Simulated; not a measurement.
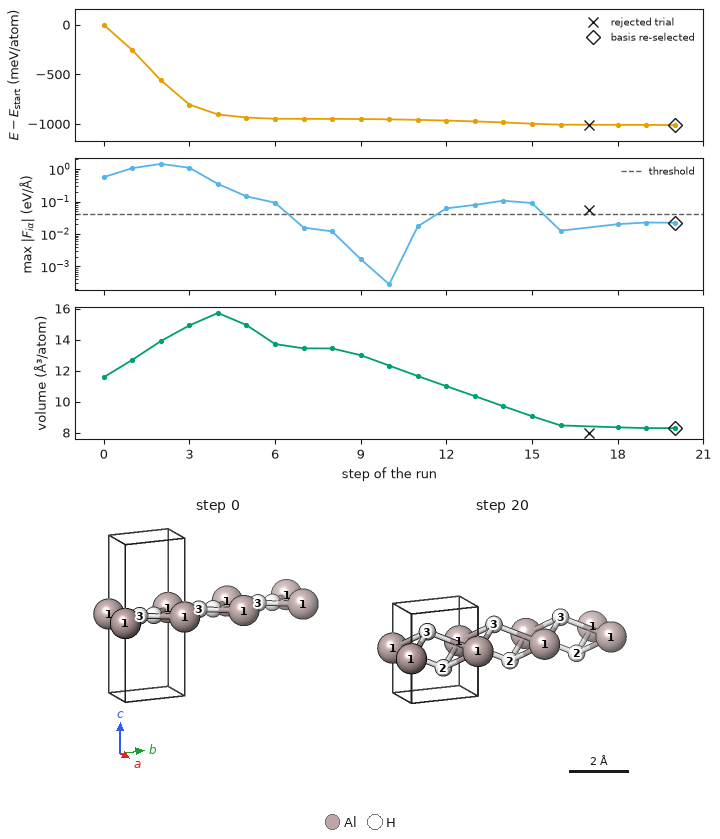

First and last geometry of a relaxation of a crystal of AlH2 (a generated structure, set up in P-3m1) (coarse preliminary run), with the history of the run. Style: ball-and-stick. Shown: the cell of the calculation, repeated 1 × 3 × 1 with one cell outlined, slightly off an axis.

These are results of DFT PBE, scalar-relativistic, plane waves, PAW, not measurements. Set-up: plane-wave cutoff 420 eV; k-point mesh 6 × 6 × 4; occupations gaussian; smearing width 0.1 eV; no spin polarisation; cell and atoms relaxed; force threshold 0.04 eV/Å; at most 70 steps.

Q: What do the curves and the structures tell?

A: It converged. The largest moves relative to the cell, 0.68 Å, are those of H2 and H3. H2 goes along −c. Al stays in place. The volume changes by −28.3 %, with a = b 2.720 → 3.057 Å (+12.4 %), c 5.420 → 3.075 Å (−43.3 %). Among the contacts that change: Al1–H2 1.573 → 1.908 Å. Bond angles that change, for instance: H2–Al1–H3 60.3° → 73.5°, Al1–H3–Al1 119.7° → 106.5°, H2–Al1–H2 119.7° → 106.5°. The space group stays P-3m1 (No. 164). After 18 accepted moves (20 points after the start) the energy has fallen by 1011 meV per atom. Largest force component: 0.57 eV/Å at the start, 0.022 eV/Å at the end. The pressure goes from 27.95 to 0.17 GPa. The line search rejected the trial step at point 17 of the run, counted from 0. The SCF was repeated once at an unchanged geometry on a basis and grid sized afresh for the cell, which shifted the energy by 3.1 meV per atom at most.

```csv
step,"E − E(0), meV/atom","largest force component, eV/Å","pressure, GPa","volume, Å³/atom",note
0,0.00,0.5672,27.95,11.576,
1,-254.73,1.0700,16.36,12.697,
2,-558.72,1.4504,10.64,13.908,
3,-804.07,1.1041,4.36,14.918,
4,-903.57,0.3503,-1.27,15.719,
5,-934.42,0.1449,-1.27,14.944,
6,-946.63,0.0923,-0.66,13.720,
7,-947.73,0.0158,0.15,13.440,
8,-947.90,0.0121,0.04,13.434,
9,-949.58,0.0017,-0.42,13.000,
10,-952.61,0.0003,-0.43,12.329,
11,-957.81,0.0172,-0.42,11.651,
12,-964.86,0.0618,-0.37,11.000,
13,-973.48,0.0790,-0.36,10.358,
14,-983.57,0.1066,-0.30,9.706,
15,-996.63,0.0901,0.07,9.065,
16,-1006.38,0.0127,0.30,8.469,
17,-1006.44,0.0549,1.65,7.952,rejected
18,-1008.17,0.0201,-0.59,8.348,
19,-1008.33,0.0227,-0.02,8.295,
20,-1011.38,0.0222,0.17,8.295,"same geometry, new basis"
```

Limits of the set-up: the k-point mesh may be coarse for a cell with partly filled bands.

Timing: the PBE cell relaxation behind this (3 atoms in its input) needed 7.3 s of wall time on one thread of Intel Xeon 6975P-C (Granite Rapids), with a peak memory of 0.33 GiB. Launch command: `dft run input.yaml --threads 1 --pin off --max-ram 2560MiB --backend cpu --events-out ev --progress --plain --runs-dir out`. The host was shared, so the time is rough. The program was a development build.
